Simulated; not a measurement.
# B₂ClFH₃NOSi (SMILES N[Si]1(F)OBB1Cl): what the fields show

The calculation's input:

```
crystal:
  periodic: [false, false, false]
  atoms:
    - { symbol: "N", position_ang: [-1.7357, -0.2868, 0.502] }
    - { symbol: Si, position_ang: [-0.134, 0.4359, 0.5245] }
    - { symbol: F, position_ang: [0.2381, 1.2411, 1.9403] }
    - { symbol: O, position_ang: [0.2896, 1.3418, -0.8599] }
    - { symbol: B, position_ang: [1.1694, 0.3837, -1.5361] }
    - { symbol: B, position_ang: [1.1726, -0.6733, -0.175] }
    - { symbol: Cl, position_ang: [1.8492, -2.3705, 0.2008] }
    - { symbol: H, position_ang: [-2.13441, 0.01307, -0.47193] }
    - { symbol: H, position_ang: [-1.64419, -1.31447, 0.43826] }
    - { symbol: H, position_ang: [1.4783, 0.2103, -2.6202] }
basis:
  gaussian: { orbitals: def2-SVP }
hamiltonian:
  xc: lda
relax:
  f_tol: 0.015
  max_steps: 40
output:
  orbitals: {}
```

Launched as:

```sh
dft run input.yaml --threads 2 --pin off --max-ram 3072MiB --backend cpu --events-out ev --progress --plain --runs-dir out
```

The fields are those of the run's last geometry, not of the input's.

Level of theory: RKS LDA/def2-SVP.

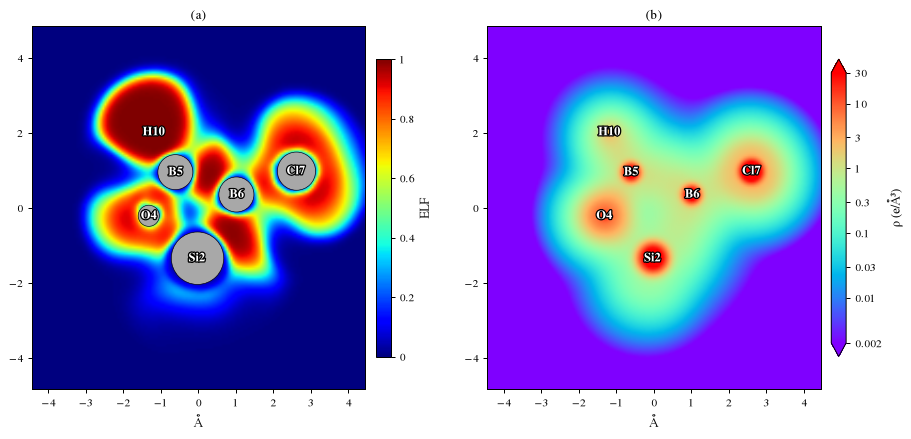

Figure 1. (a) electron localisation function; (b) total electron density on the plane of atoms Si2, B6 and Cl7. Grey discs cover the atomic cores in the ELF map.

Q: Describe what can be read from this map.

A:
- The plane passes through Si, O, B, Cl and H nuclei.
- B–O (1.37 Å): ρ at the midpoint is about 2.1 e/Å³; the ELF peaks at about 0.90 between the atoms; a short, strongly polar bond.
- B–Cl (1.72 Å): ρ is about 1.4 e/Å³ halfway; the ELF peaks at about 0.90 between the atoms; a shared but strongly polarised pair.
- Si–O (1.73 Å): the density is about 0.97 e/Å³ at the midpoint; the ELF peaks at about 0.90 between the atoms; a shared but strongly polarised pair.
- B–B (1.73 Å): ρ is about 0.98 e/Å³ halfway; the ELF peaks at about 1 between the atoms: a covalent bond.
- Si–B (1.99 Å): the density is about 0.76 e/Å³ at the midpoint; the ELF peaks at about 0.95 between the atoms: a shared electron pair.
- The ELF also peaks beside O4 and Cl7, away from the bonds: lone-pair regions.

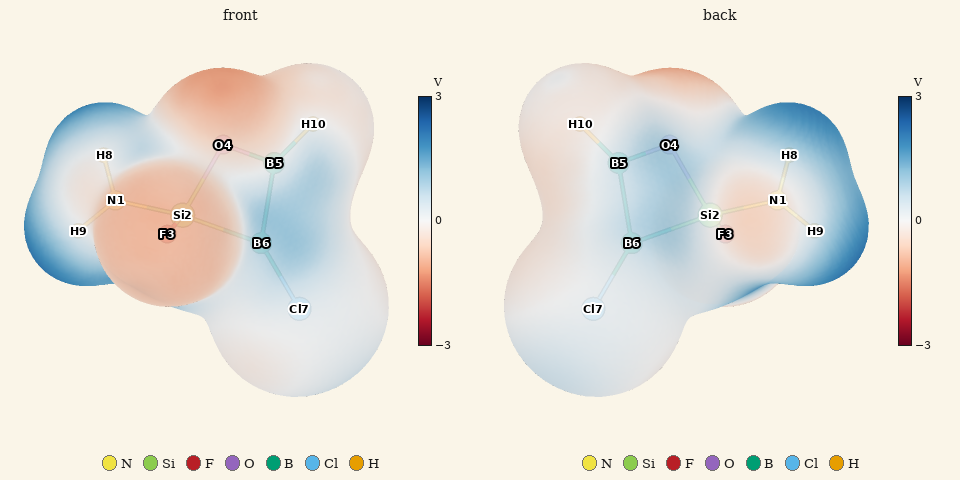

Figure 2. The electrostatic potential painted on the density surface at 0.002 e/bohr³, seen from the front and from behind; red is negative and blue positive.

Q: Describe the electrostatic potential map.

A: The most negative region (about −1.2 V, or −28 kcal/mol for a unit charge) lies over O4, the most positive (about +2.0 V, or +46 kcal/mol for a unit charge) over H8 and H9. Cl7 shows a σ-hole: about +0.5 V, or +12 kcal/mol for a unit charge at the tip opposite its bond, against about 0.0 V on its flanks. O4 is a likely acceptor of a hydrogen bond.

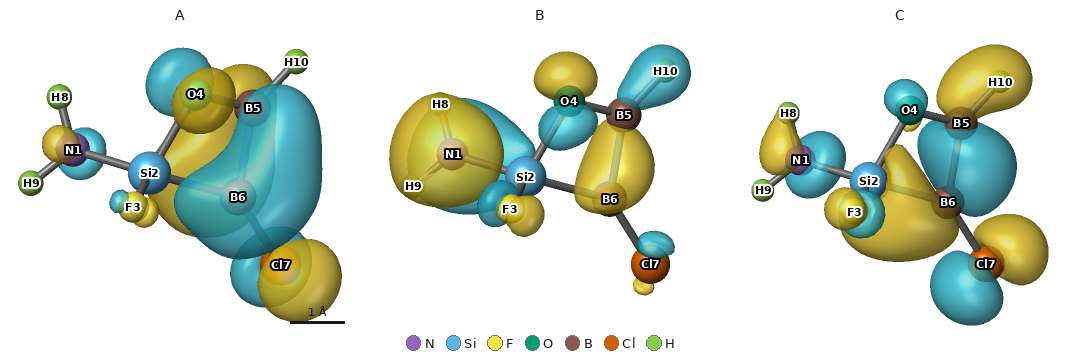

Figure 3. Three frontier orbitals at ±0.1 Å⁻³ᐟ² (yellow and cyan are the two phases), in no order.

Q: Order the three orbitals by energy and name them.

A: B is the HOMO−1 (−6.69 eV). Its weight (Hirshfeld) is mainly on N1 (about 60 %) and O4 (about 5 %). C is the HOMO (−5.70 eV). It lies mainly on B6 (about 25 %), B5 (about 20 %), Cl7 (about 20 %), Si2 (about 15 %) and N1 (about 5 %). A is the LUMO (−3.92 eV). Its weight (Hirshfeld) is mainly on B6 (about 40 %), B5 (about 20 %), Cl7 (about 15 %) and O4 (about 10 %).

Q: What is the HOMO–LUMO gap?

A: 1.78 eV between the orbital energies.

Cost: a run of the LDA/def2-SVP relaxation behind this (10 atoms in its input) took 69 s (wall time) on 2 threads of Arm Neoverse V1. The host was shared, so the time is rough. The program was a development build.
